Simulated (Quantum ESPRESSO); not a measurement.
# Electron bands of SnTe

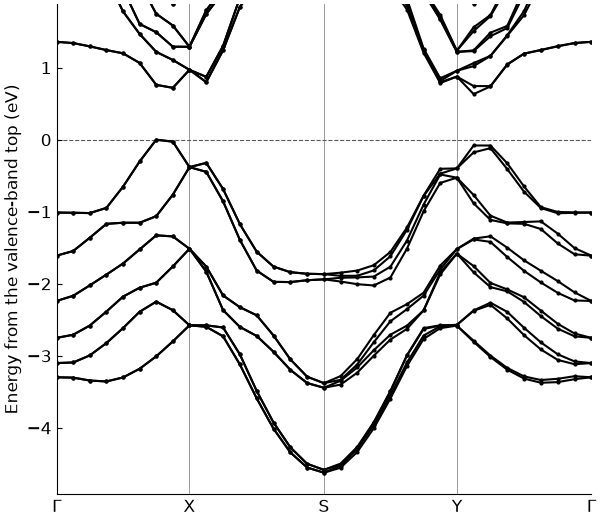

A single layer of SnTe with a rectangular cell, 3.2 Å from its lowest to its highest nuclei; a = 4.597 Å and b = 4.541 Å in the plane. The bands below were computed with PBE and spin–orbit coupling in Quantum ESPRESSO (a plane-wave cutoff of 1197 eV). Dots are the computed points. Zero is the top of the valence band.

On the lines shown, the highest filled state is between X and Γ (about 25 % of the way from X), the lowest empty one between Y and Γ (about 12 % of the way from Y). The gap between them is 0.63 eV and indirect; the smallest vertical gap is 0.71 eV, between Y and Γ (about 12 % of the way from Y). PBE as a rule gives too small a gap, so the measured one is probably larger.

| point | highest filled (eV) | lowest empty (eV) | difference (eV) |
| --- | --- | --- | --- |
| Γ | −1.01 | 1.36 | 2.37 |
| X | −0.38 | 0.97 | 1.35 |
| S | −1.87 | 2.55 | 4.42 |
| Y | −0.40 | 0.88 | 1.27 |

Some of these levels lie outside the frame of the plot.

Wall times in the study that this comes from, which may hold more runs than are used here (Quantum ESPRESSO's pw.x, PBE, spin-orbit, SnTe, 4 atoms, cutoff 88 Ry), all on 4 MPI ranks of Arm Neoverse V2, shared host:

| run | k-mesh | wall time |
| --- | --- | --- |
| SCF | 8×8×1 | 17 min |
| bands at fixed density | – | 4 min |

Each time is that of one step. Some steps read the files of earlier runs, which need not all be listed here.

[This study's Quantum ESPRESSO runs used version 7.5.]
